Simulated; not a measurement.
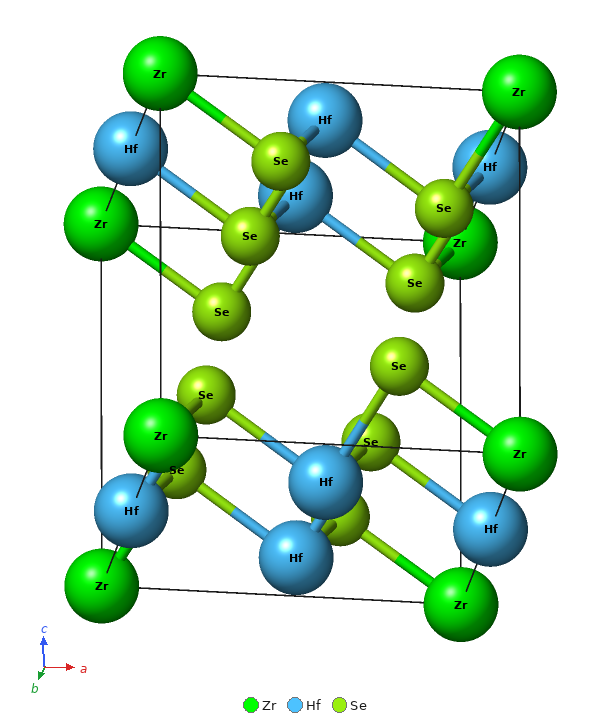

We look at a ball-and-stick model of the crystal from a general direction. One conventional unit cell is framed, with atoms on its boundary repeated.

Hf3ZrSe8, space group P2/m (No. 10), a = 6.55 Å, b = 7.56 Å, c = 7.01 Å, α = 90.00°, β = 90.10°, γ = 90.00°.

Calculation details: unnamed code, DFT PBE, scalar-relativistic, plane waves, PAW; plane waves up to 420 eV, a 6×6×6 mesh of k-points, Gaussian smearing of 0.02 eV, no spin polarisation.

Question: Predict the gap.

Answer: A semiconductor at this level, with a gap of 0.50 eV on the k-mesh (the true edges may lie between mesh points, so the gap can be somewhat smaller).

The model was built from a structure type filled with these elements by a generator (whether the compound takes this form wasn't checked). Earlier steps of the study, as a rule a relaxation of our own, may have changed the cell and positions, so they can lie some per cent off the listed ones. A calculation with the program used it as input.

Timing: the run behind this (12 atoms in its input, 3 SCF iterations) needed 52 s of wall time on 4 threads of Intel Xeon Platinum 8488C (Sapphire Rapids), with a peak memory of 2.7 GiB. The host was shared, and the program was a development build.
